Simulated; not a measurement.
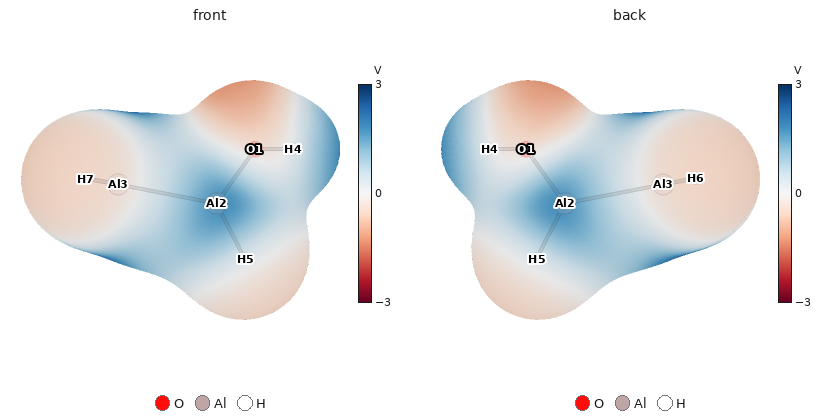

Al2H4O. The molecular electrostatic potential painted on the density surface at 0.001 e/bohr³, seen from the front and from behind; the colour scale runs from red (negative) to blue (positive).

Level of theory: RKS CAM-B3LYP-D4/def2-SVP.

```xyz
7

O    -1.7577   -0.9027   -0.3912
Al   -0.4111    0.0611   -0.8113
Al    1.3230    0.3444    1.0580
H    -2.5015   -1.1144   -0.9622
H    -0.3821    0.6672   -2.2856
H     2.5372   -0.6681    1.2449
H     1.2534    1.5444    2.1015
```

Where is the surface potential most negative and most positive?

The most negative region (about −1.2 V, or −28 kcal/mol for a unit charge) lies over O1, the most positive (about +2.4 V, or +55 kcal/mol for a unit charge) over Al3. O1 is a likely acceptor of a hydrogen bond.

Run time: the CAM-B3LYP-D4/def2-SVP relaxation behind this (7 atoms in its input) took 25 s of wall time on 2 threads of Intel Xeon Platinum 8375C (Ice Lake), with a peak memory of 0.16 GiB. The host was shared with other jobs. The program was a development build.
